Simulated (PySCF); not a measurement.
**C3H7AlSi: core binding energies at several levels of theory**

How much do the core binding energies of C3H7AlSi (`C#[C][AlH][CH2][SiH3]`) depend on the level of theory, and what does each level cost?

The runs use PySCF 2.14.0, with density-fitted response routines of our own; the level of theory stands in each step. All values are computed, except where a source is named. Atoms count from 0, in the outputs and in this text.

### Step 1. The starting structure

12 atoms, charge 0, multiplicity 1; geometry from: GFN2-xTB. The atoms were then displaced at random by about 0.01 Å, so the start is not that level's minimum.

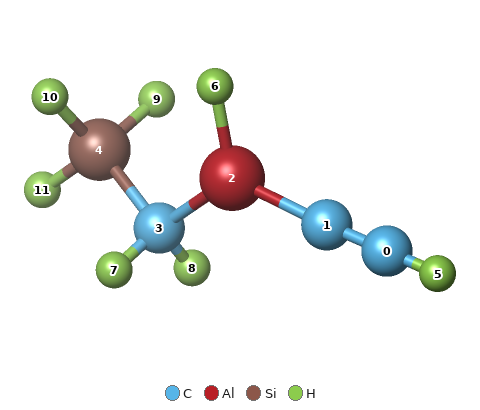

As it starts; carbon blue, aluminium red, silicon brown, hydrogen green, atoms numbered.

### Step 2. Geometry optimisation at PBE0-D3(BJ)/def2-SVP

What the job is given:

```
{"job": {"xc": "PBE0", "basis": "def2-SVP", "d3": "d3bj", "grid": 1, "shake": 0.01, "kind": "geom"}, "charge": 0, "multiplicity": 1}
C      2.312990    -2.965560    -1.185610
C      1.721590    -1.976510    -0.728460
Al     0.884520    -0.383520     0.029990
C     -0.995710     0.044080     0.248730
Si    -1.320800     1.907410     0.493950
H      2.777160    -3.778710    -1.598280
H      1.927260     0.683190     0.523410
H     -1.460120    -0.487010     1.096870
H     -1.600370    -0.282820    -0.608160
H     -0.873690     2.636590    -0.683900
H     -0.589580     2.395380     1.686710
H     -2.743560     2.179200     0.715730
```

Run with:

```sh
$ OMP_NUM_THREADS=1 python probes_run.py task.json out
```

This one command runs all jobs of the session in turn.

The log of the run:

```text
step   0  E = -649.74624211  max force = 0.066024
step   1  E = -649.75172523  max force = 0.013272
step   2  E = -649.75303469  max force = 0.005287
step   3  E = -649.75330932  max force = 0.002135
step   4  E = -649.75342166  max force = 0.001110
step   5  E = -649.75345796  max force = 0.000832
step   6  E = -649.75347841  max force = 0.000755
step   7  E = -649.75350098  max force = 0.000575
step   8  E = -649.75352308  max force = 0.000714
step   9  E = -649.75354640  max force = 0.001174
step  10  E = -649.75357045  max force = 0.002093
step  11  E = -649.75365834  max force = 0.002136
step  12  E = -649.75409012  max force = 0.002026
step  13  E = -649.75420550  max force = 0.002057
step  14  E = -649.75438533  max force = 0.001719
step  15  E = -649.75449978  max force = 0.001007
step  16  E = -649.75453095  max force = 0.000636
step  17  E = -649.75455967  max force = 0.000370
step  18  E = -649.75459233  max force = 0.000498
step  19  E = -649.75462398  max force = 0.000608
step  20  E = -649.75466654  max force = 0.000777
step  21  E = -649.75464629  max force = 0.001300
step  22  E = -649.75471405  max force = 0.000701
step  23  E = -649.75472523  max force = 0.000442
optimisation converged
```

Run time: 2.6 min. Hardware: 1 thread of Arm Neoverse N1, shared host; peak memory 0.48 GiB.

Step by step:

```tsv
step	energy from step 0 (eV)	largest force component (eV/Å)
0	0.0000	3.3951
1	-0.1492	0.6825
2	-0.1848	0.2719
3	-0.1923	0.1098
4	-0.1954	0.0571
5	-0.1964	0.0428
6	-0.1969	0.0388
7	-0.1975	0.0296
8	-0.1981	0.0367
9	-0.1988	0.0604
10	-0.1994	0.1076
11	-0.2018	0.1098
12	-0.2136	0.1042
13	-0.2167	0.1058
14	-0.2216	0.0884
15	-0.2247	0.0518
16	-0.2256	0.0327
17	-0.2263	0.0190
18	-0.2272	0.0256
19	-0.2281	0.0313
20	-0.2292	0.0400
21	-0.2287	0.0668
22	-0.2305	0.0360
23	-0.2308	0.0227
```

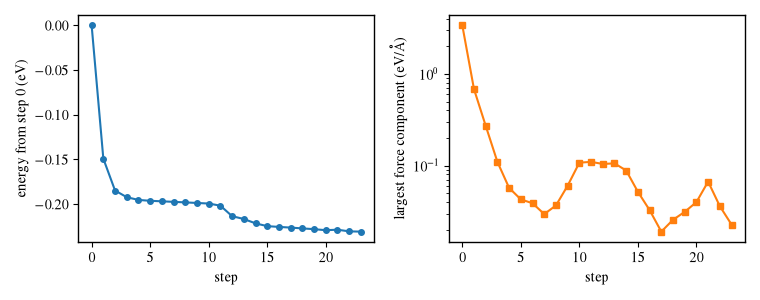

Energy and largest force along the relaxation.

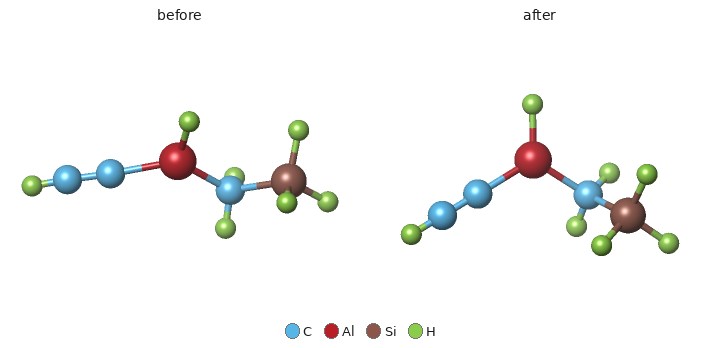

Before and after, at one scale.

Distances of close pairs at the start and the end, largest changes first:

```tsv
bond	before (Å)	after (Å)	change (Å)
C0–H5	1.023	1.076	+0.053
Si4–H9	1.456	1.497	+0.041
C1–Al2	1.953	1.916	-0.037
Si4–H11	1.465	1.497	+0.031
C3–Si4	1.907	1.878	-0.030
C0–C1	1.240	1.222	-0.018
Si4–H10	1.482	1.498	+0.016
Al2–H6	1.571	1.584	+0.013
```

The final coordinates are the input of the step that follows.

```tsv
at the end point	value
point group (found at 0.08 Å tolerance)	C1
rotational constants (GHz, main isotopes)	6.146, 1.324, 1.173
dipole moment (D)	1.02
```

### Step 3. Core holes by ΔSCF: SCAN, X2C

What the job is given:

```
{"job": {"kind": "xps"}, "charge": 0, "multiplicity": 1}
C      1.990394    -2.262957    -1.606807
C      1.550474    -1.637416    -0.653601
Al     0.878528    -0.645051     0.840689
C     -0.943206     0.036340     0.767889
Si    -1.145599     1.703811    -0.071246
H      2.375061    -2.814973    -2.446828
H      1.824789    -0.399227     2.087243
H     -1.347681     0.127813     1.791521
H     -1.571441    -0.685917     0.216199
H     -0.624096     1.655685    -1.473457
H     -0.371033     2.754533     0.663408
H     -2.576475     2.139101    -0.124067
```

Method: delta-SCF UKS SCAN, pcX-2 on the ionised atom, pcseg-1 elsewhere, spin-free X2C.

The log of the run:

```text
ground state, core basis on atom 0 (C), 144 functions
  cycle   1  E = -651.17114108  |g| = 6.26e-01
  cycle   2  E = -651.04871102  |g| = 8.66e-01
  cycle   3  E = -651.26249833  |g| = 2.35e-01
  cycle   4  E = -651.27655328  |g| = 8.76e-02
  cycle   5  E = -651.27861328  |g| = 2.06e-02
  cycle   6  E = -651.27873731  |g| = 6.11e-03
  cycle   7  E = -651.27874986  |g| = 1.06e-03
  cycle   8  E = -651.27874735  |g| = 3.16e-04
  E(ground) = -651.34686790 Eh
hole in C 1s of atom 0
  cycle   1  E = -640.02460804  |g| = 1.50e+00
  cycle   2  E = -635.42141268  |g| = 2.52e+00
  cycle   3  E = -640.06341040  |g| = 8.50e-01
  cycle   4  E = -640.30058851  |g| = 7.81e-01
  cycle   5  E = -640.56868877  |g| = 2.75e-01
  cycle   6  E = -640.59893221  |g| = 9.79e-02
  cycle   7  E = -640.60450921  |g| = 3.30e-02
  cycle   8  E = -640.60551037  |g| = 1.14e-02
  cycle   9  E = -640.60578284  |g| = 7.80e-03
  cycle  10  E = -640.60595174  |g| = 4.39e-03
  cycle  11  E = -640.60601126  |g| = 1.77e-03
  cycle  12  E = -640.60601447  |g| = 8.10e-04
  cycle  13  E = -640.60601534  |g| = 2.58e-04
  E(ion) = -640.67278087 Eh   <S^2> = 0.8650   hole on atom = 1.000   binding energy = 290.457 eV
ground state, core basis on atom 1 (C), 144 functions
  cycle   1  E = -651.27982485  |g| = 6.61e-02
  cycle   2  E = -651.27745694  |g| = 9.99e-02
  cycle   3  E = -651.27943148  |g| = 5.01e-02
  cycle   4  E = -651.28013392  |g| = 3.60e-03
  cycle   5  E = -651.28013744  |g| = 7.28e-04
  cycle   6  E = -651.28013817  |g| = 1.79e-04
  E(ground) = -651.34800478 Eh
hole in C 1s of atom 1
  cycle   1  E = -640.04962812  |g| = 1.50e+00
  cycle   2  E = -634.45644218  |g| = 2.55e+00
  cycle   3  E = -638.59844190  |g| = 1.53e+00
  cycle   4  E = -640.57765878  |g| = 2.27e-01
  cycle   5  E = -640.58630422  |g| = 2.93e-01
  cycle   6  E = -640.61966746  |g| = 1.10e-01
  cycle   7  E = -640.62562750  |g| = 2.61e-02
  cycle   8  E = -640.62631154  |g| = 1.02e-02
  cycle   9  E = -640.62657596  |g| = 6.59e-03
  cycle  10  E = -640.62673368  |g| = 3.53e-03
  cycle  11  E = -640.62675715  |g| = 2.35e-03
  cycle  12  E = -640.62676352  |g| = 1.16e-03
  cycle  13  E = -640.62676485  |g| = 3.09e-04
  E(ion) = -640.69334791 Eh   <S^2> = 0.8663   hole on atom = 1.000   binding energy = 289.928 eV
ground state, core basis on atom 2 (Al), 155 functions
  cycle   1  E = -651.34662536  |g| = 2.42e-01
  cycle   2  E = -651.34524238  |g| = 8.50e-02
  cycle   3  E = -651.33670624  |g| = 1.91e-01
  cycle   4  E = -651.34693798  |g| = 1.74e-02
  cycle   5  E = -651.34698584  |g| = 1.36e-03
  cycle   6  E = -651.34698834  |g| = 4.68e-04
  E(ground) = -651.37748331 Eh
hole in Al 1s of atom 2
  cycle   1  E = -592.75321470  |g| = 3.97e+00
  cycle   2  E = -591.81570093  |g| = 2.29e+00
  cycle   3  E = -592.33610133  |g| = 1.39e+00
  cycle   4  E = -593.46920133  |g| = 6.94e-01
  cycle   5  E = -593.67768966  |g| = 3.69e-01
  cycle   6  E = -593.75682578  |g| = 5.14e-02
  cycle   7  E = -593.75846857  |g| = 1.34e-02
  cycle   8  E = -593.75856708  |g| = 7.35e-03
  cycle   9  E = -593.75859568  |g| = 3.13e-03
  cycle  10  E = -593.75860140  |g| = 1.00e-03
  cycle  11  E = -593.75860172  |g| = 5.97e-04
  cycle  12  E = -593.75860393  |g| = 4.28e-04
  E(ion) = -593.79329892 Eh   <S^2> = 0.7525   hole on atom = 1.000   binding energy = 1566.945 eV
hole in Al 2p of atom 2
  cycle   1  E = -648.08794475  |g| = 1.07e+00
  cycle   2  E = -647.51009647  |g| = 1.24e+00
  cycle   3  E = -648.05124969  |g| = 7.03e-01
  cycle   4  E = -648.32916523  |g| = 2.69e-01
  cycle   5  E = -648.36136717  |g| = 1.16e-01
  cycle   6  E = -648.36868876  |g| = 2.94e-02
  cycle   7  E = -648.36927724  |g| = 1.25e-02
  cycle   8  E = -648.36938343  |g| = 5.59e-03
  cycle   9  E = -648.36940977  |g| = 2.38e-03
  cycle  10  E = -648.36941769  |g| = 1.51e-03
  cycle  11  E = -648.36943019  |g| = 1.01e-03
  cycle  12  E = -648.36943753  |g| = 5.58e-04
  cycle  13  E = -648.36943822  |g| = 2.68e-04
  E(ion) = -648.40737595 Eh   <S^2> = 0.7604   hole on atom = 1.003   binding energy = 80.821 eV
  2p3/2 = 80.339 eV   2p1/2 = 80.921 eV
ground state, core basis on atom 3 (C), 144 functions
  cycle   1  E = -651.27729556  |g| = 5.77e-02
  cycle   2  E = -651.27723778  |g| = 2.12e-02
  cycle   3  E = -651.27702844  |g| = 3.44e-02
  cycle   4  E = -651.27732673  |g| = 1.12e-02
  cycle   5  E = -651.27735974  |g| = 1.36e-03
  cycle   6  E = -651.27736092  |g| = 1.83e-04
  E(ground) = -651.34433005 Eh
hole in C 1s of atom 3
  cycle   1  E = -640.04783273  |g| = 1.51e+00
  cycle   2  E = -639.27139584  |g| = 1.85e+00
  cycle   3  E = -640.54999361  |g| = 4.12e-01
  cycle   4  E = -640.49785385  |g| = 4.66e-01
  cycle   5  E = -640.63175569  |g| = 9.55e-02
  cycle   6  E = -640.63618936  |g| = 2.60e-02
  cycle   7  E = -640.63660107  |g| = 6.82e-03
  cycle   8  E = -640.63663383  |g| = 1.49e-03
  cycle   9  E = -640.63663615  |g| = 6.61e-04
  cycle  10  E = -640.63663662  |g| = 2.26e-04
  E(ion) = -640.70213817 Eh   <S^2> = 0.7674   hole on atom = 1.000   binding energy = 289.589 eV
ground state, core basis on atom 4 (Si), 155 functions
  cycle   1  E = -651.36991741  |g| = 2.87e-01
  cycle   2  E = -651.36999582  |g| = 3.49e-02
  cycle   3  E = -651.36993755  |g| = 2.80e-02
  cycle   4  E = -651.36995774  |g| = 2.10e-02
  cycle   5  E = -651.37007670  |g| = 2.68e-03
  cycle   6  E = -651.37008208  |g| = 4.78e-04
  E(ground) = -651.39538182 Eh
hole in Si 1s of atom 4
  cycle   1  E = -582.44872514  |g| = 4.35e+00
  cycle   2  E = -580.79826660  |g| = 2.62e+00
  cycle   3  E = -572.42746214  |g| = 3.01e+00
  cycle   4  E = -583.43309080  |g| = 3.49e-01
  cycle   5  E = -583.46056473  |g| = 2.86e-01
  cycle   6  E = -583.49592040  |g| = 1.48e-01
  cycle   7  E = -583.50631910  |g| = 5.73e-02
  cycle   8  E = -583.50816537  |g| = 1.68e-02
  cycle   9  E = -583.50831765  |g| = 7.06e-03
  cycle  10  E = -583.50834614  |g| = 1.24e-03
  cycle  11  E = -583.50834761  |g| = 3.44e-04
  E(ion) = -583.54160471 Eh   <S^2> = 0.7524   hole on atom = 1.000   binding energy = 1846.395 eV
hole in Si 2p of atom 4
  cycle   1  E = -647.10794066  |g| = 1.23e+00
  cycle   2  E = -646.81764895  |g| = 1.17e+00
  cycle   3  E = -647.36636723  |g| = 3.07e-01
  cycle   4  E = -647.40486464  |g| = 2.14e-01
  cycle   5  E = -647.41937227  |g| = 1.48e-01
  cycle   6  E = -647.43201627  |g| = 2.07e-02
  cycle   7  E = -647.43225258  |g| = 6.57e-03
  cycle   8  E = -647.43227639  |g| = 2.34e-03
  cycle   9  E = -647.43227827  |g| = 1.12e-03
  cycle  10  E = -647.43227999  |g| = 2.81e-04
  E(ion) = -647.46921450 Eh   <S^2> = 0.7524   hole on atom = 1.002   binding energy = 106.836 eV
  2p3/2 = 106.624 eV   2p1/2 = 107.247 eV
```

Run time: 62 s. Hardware: 1 thread of Arm Neoverse N1, shared host; peak memory 0.56 GiB.

Binding energies by hole, beside the orbital energy of the ground state; the difference holds orbital relaxation and, for a density functional, its self-interaction error:

```tsv
hole	stands for	environment	ΔSCF (eV; 2p as the shell's mean)	−ε (eV)	⟨S²⟩
C1s on C0	C0	terminal alkyne carbon	290.46 (doubtful)	273.9	0.865
C1s on C1	C1	alkyne carbon	289.93 (doubtful)	273.2	0.866
Al1s on Al2	Al2	aluminium bonded to 2 C, H	1566.95	1518.3	0.753
Al2p on Al2	Al2	aluminium bonded to 2 C, H	80.53	70.9	0.760
C1s on C3	C3	sp3 CH2 bonded to Al and Si	289.59	273.2	0.767
Si1s on Si4	Si4	silicon bonded to C, 3 H	1846.40	1793.2	0.752
Si2p on Si4	Si4	silicon bonded to C, 3 H	106.83	96.1	0.752
```

Doubtful: the ion did not converge, its hole moved, or its ⟨S²⟩ is well above 0.75.

With the spin-orbit splitting: Al2 2p3/2 80.34, 2p1/2 80.92 eV; Si4 2p3/2 106.62, 2p1/2 107.25 eV. The table gives each 2p level as the mean over the whole 2p shell (two parts 2p3/2, one part 2p1/2), which differs a little from the single hole in the log.

### Step 4. Core-electron binding energies: B3LYP, X2C

The job, as its differences from that of step 3:

```diff
@@ -1,2 +1,2 @@
-{"job": {"kind": "xps"}, "charge": 0, "multiplicity": 1}
+{"job": {"kind": "xps", "xc": "B3LYP"}, "charge": 0, "multiplicity": 1}
 C      1.990394    -2.262957    -1.606807
```

Level: delta-SCF UKS B3LYP, pcX-2 on the ionised atom, pcseg-1 elsewhere, spin-free X2C.

The log of the run:

```text
ground state, core basis on atom 0 (C), 144 functions
  cycle   1  E = -651.34329987  |g| = 5.30e-01
  cycle   2  E = -651.29376400  |g| = 6.60e-01
  cycle   3  E = -651.41439487  |g| = 1.33e-01
  cycle   4  E = -651.41819347  |g| = 6.44e-02
  cycle   5  E = -651.41923740  |g| = 1.38e-02
  cycle   6  E = -651.41928926  |g| = 3.56e-03
  cycle   7  E = -651.41929402  |g| = 2.91e-04
  E(ground) = -651.41944479 Eh
hole in C 1s of atom 0
  cycle   1  E = -640.16912285  |g| = 1.51e+00
  cycle   2  E = -636.20261836  |g| = 2.55e+00
  cycle   3  E = -640.37558862  |g| = 7.13e-01
  cycle   4  E = -640.51139791  |g| = 6.94e-01
  cycle   5  E = -640.72336455  |g| = 1.85e-01
  cycle   6  E = -640.73676848  |g| = 6.42e-02
  cycle   7  E = -640.73900820  |g| = 1.83e-02
  cycle   8  E = -640.73927173  |g| = 4.99e-03
  cycle   9  E = -640.73931595  |g| = 2.90e-03
  cycle  10  E = -640.73934202  |g| = 1.42e-03
  cycle  11  E = -640.73935208  |g| = 4.08e-04
  E(ion) = -640.73952243 Eh   <S^2> = 0.7874   hole on atom = 1.000   binding energy = 290.615 eV
ground state, core basis on atom 1 (C), 144 functions
  cycle   1  E = -651.42015158  |g| = 4.57e-02
  cycle   2  E = -651.41961249  |g| = 5.05e-02
  cycle   3  E = -651.41998870  |g| = 3.31e-02
  cycle   4  E = -651.42027111  |g| = 3.65e-03
  cycle   5  E = -651.42027546  |g| = 2.28e-04
  E(ground) = -651.42051536 Eh
hole in C 1s of atom 1
  cycle   1  E = -640.19438793  |g| = 1.51e+00
  cycle   2  E = -637.32839081  |g| = 2.35e+00
  cycle   3  E = -640.53886382  |g| = 5.23e-01
  cycle   4  E = -640.60034525  |g| = 5.90e-01
  cycle   5  E = -640.74969885  |g| = 1.42e-01
  cycle   6  E = -640.75878932  |g| = 3.90e-02
  cycle   7  E = -640.75962603  |g| = 1.46e-02
  cycle   8  E = -640.75979957  |g| = 5.31e-03
  cycle   9  E = -640.75986168  |g| = 2.99e-03
  cycle  10  E = -640.75990407  |g| = 1.10e-03
  cycle  11  E = -640.75990859  |g| = 2.98e-04
  E(ion) = -640.76014097 Eh   <S^2> = 0.7873   hole on atom = 1.000   binding energy = 290.084 eV
ground state, core basis on atom 2 (Al), 155 functions
  cycle   1  E = -651.45983074  |g| = 1.37e-01
  cycle   2  E = -651.45988483  |g| = 3.15e-02
  cycle   3  E = -651.45982637  |g| = 2.77e-02
  cycle   4  E = -651.45991694  |g| = 1.73e-02
  cycle   5  E = -651.45999299  |g| = 1.43e-03
  cycle   6  E = -651.45999405  |g| = 1.88e-04
  E(ground) = -651.46014205 Eh
hole in Al 1s of atom 2
  cycle   1  E = -592.89457477  |g| = 4.02e+00
  cycle   2  E = -592.70471490  |g| = 2.12e+00
  cycle   3  E = -593.19435799  |g| = 1.07e+00
  cycle   4  E = -593.71722635  |g| = 6.06e-01
  cycle   5  E = -593.88648330  |g| = 2.24e-01
  cycle   6  E = -593.91434567  |g| = 4.03e-02
  cycle   7  E = -593.91531202  |g| = 9.55e-03
  cycle   8  E = -593.91536919  |g| = 3.71e-03
  cycle   9  E = -593.91537567  |g| = 1.21e-03
  cycle  10  E = -593.91537573  |g| = 1.81e-04
  E(ion) = -593.91546440 Eh   <S^2> = 0.7519   hole on atom = 1.000   binding energy = 1565.870 eV
hole in Al 2p of atom 2
  cycle   1  E = -648.20999817  |g| = 1.08e+00
  cycle   2  E = -647.93008126  |g| = 1.08e+00
  cycle   3  E = -648.29794897  |g| = 5.65e-01
  cycle   4  E = -648.47152841  |g| = 1.85e-01
  cycle   5  E = -648.48568631  |g| = 7.93e-02
  cycle   6  E = -648.48915897  |g| = 1.31e-02
  cycle   7  E = -648.48928090  |g| = 2.95e-03
  cycle   8  E = -648.48928600  |g| = 1.35e-03
  cycle   9  E = -648.48928800  |g| = 4.06e-04
  E(ion) = -648.48938577 Eh   <S^2> = 0.7532   hole on atom = 1.003   binding energy = 80.838 eV
  2p3/2 = 80.528 eV   2p1/2 = 80.994 eV
ground state, core basis on atom 3 (C), 144 functions
  cycle   1  E = -651.41731259  |g| = 4.26e-02
  cycle   2  E = -651.41727509  |g| = 1.95e-02
  cycle   3  E = -651.41724049  |g| = 2.28e-02
  cycle   4  E = -651.41736993  |g| = 7.02e-03
  cycle   5  E = -651.41738378  |g| = 9.71e-04
  cycle   6  E = -651.41738365  |g| = 8.86e-05
  E(ground) = -651.41726302 Eh
hole in C 1s of atom 3
  cycle   1  E = -640.19322978  |g| = 1.52e+00
  cycle   2  E = -639.59508761  |g| = 1.78e+00
  cycle   3  E = -640.73320863  |g| = 2.95e-01
  cycle   4  E = -640.73702821  |g| = 2.55e-01
  cycle   5  E = -640.77256938  |g| = 5.40e-02
  cycle   6  E = -640.77399378  |g| = 1.22e-02
  cycle   7  E = -640.77408966  |g| = 2.26e-03
  cycle   8  E = -640.77409425  |g| = 6.89e-04
  cycle   9  E = -640.77409406  |g| = 2.67e-04
  E(ion) = -640.77401123 Eh   <S^2> = 0.7601   hole on atom = 1.000   binding energy = 289.618 eV
ground state, core basis on atom 4 (Si), 155 functions
  cycle   1  E = -651.48285811  |g| = 1.65e-01
  cycle   2  E = -651.48292585  |g| = 3.91e-02
  cycle   3  E = -651.48294776  |g| = 2.68e-02
  cycle   4  E = -651.48307887  |g| = 9.01e-03
  cycle   5  E = -651.48309848  |g| = 2.59e-03
  cycle   6  E = -651.48309948  |g| = 4.42e-04
  E(ground) = -651.48331178 Eh
hole in Si 1s of atom 4
  cycle   1  E = -582.59868729  |g| = 4.39e+00
  cycle   2  E = -582.95149034  |g| = 1.99e+00
  cycle   3  E = -583.51288637  |g| = 5.54e-01
  cycle   4  E = -583.64500731  |g| = 2.40e-01
  cycle   5  E = -583.66482883  |g| = 1.58e-01
  cycle   6  E = -583.67786085  |g| = 2.70e-02
  cycle   7  E = -583.67821212  |g| = 9.79e-03
  cycle   8  E = -583.67826574  |g| = 1.19e-03
  cycle   9  E = -583.67826715  |g| = 3.60e-04
  E(ion) = -583.67845510 Eh   <S^2> = 0.7518   hole on atom = 1.000   binding energy = 1845.064 eV
hole in Si 2p of atom 4
  cycle   1  E = -647.22781301  |g| = 1.22e+00
  cycle   2  E = -647.24922240  |g| = 9.66e-01
  cycle   3  E = -647.54236354  |g| = 1.60e-01
  cycle   4  E = -647.55135673  |g| = 1.12e-01
  cycle   5  E = -647.55627010  |g| = 5.80e-02
  cycle   6  E = -647.55801942  |g| = 1.34e-02
  cycle   7  E = -647.55811937  |g| = 1.44e-03
  cycle   8  E = -647.55811984  |g| = 5.45e-04
  cycle   9  E = -647.55811978  |g| = 2.43e-04
  E(ion) = -647.55831592 Eh   <S^2> = 0.7523   hole on atom = 1.002   binding energy = 106.805 eV
  2p3/2 = 106.604 eV   2p1/2 = 107.223 eV
```

It took 71 s on 1 thread of Arm Neoverse N1, shared host; peak memory 0.64 GiB.

Binding energies by hole, beside the orbital energy of the ground state; the difference holds orbital relaxation and, for a density functional, its self-interaction error:

```tsv
hole	stands for	environment	ΔSCF (eV; 2p as the shell's mean)	−ε (eV)	⟨S²⟩
C1s on C0	C0	terminal alkyne carbon	290.62	277.2	0.787
C1s on C1	C1	alkyne carbon	290.08	276.6	0.787
Al1s on Al2	Al2	aluminium bonded to 2 C, H	1565.87	1527.5	0.752
Al2p on Al2	Al2	aluminium bonded to 2 C, H	80.68	73.0	0.753
C1s on C3	C3	sp3 CH2 bonded to Al and Si	289.62	276.5	0.760
Si1s on Si4	Si4	silicon bonded to C, 3 H	1845.06	1802.8	0.752
Si2p on Si4	Si4	silicon bonded to C, 3 H	106.81	98.7	0.752
```

With the spin-orbit splitting: Al2 2p3/2 80.53, 2p1/2 80.99 eV; Si4 2p3/2 106.60, 2p1/2 107.22 eV. The table gives each 2p level as the mean over the whole 2p shell (two parts 2p3/2, one part 2p1/2), which differs a little from the single hole in the log.

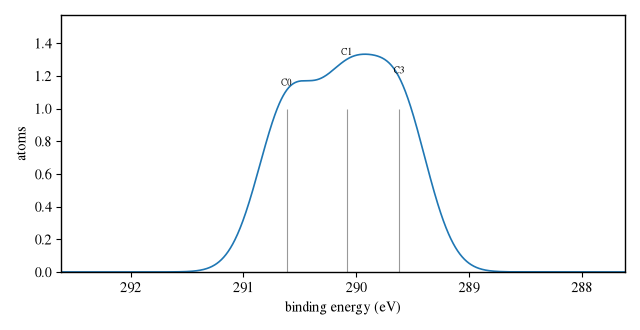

The C1s photoelectron lines, weighted by the number of atoms. Lines are broadened to a width of 0.60 eV (Gaussian).

(Continued in part 2 of 4.)
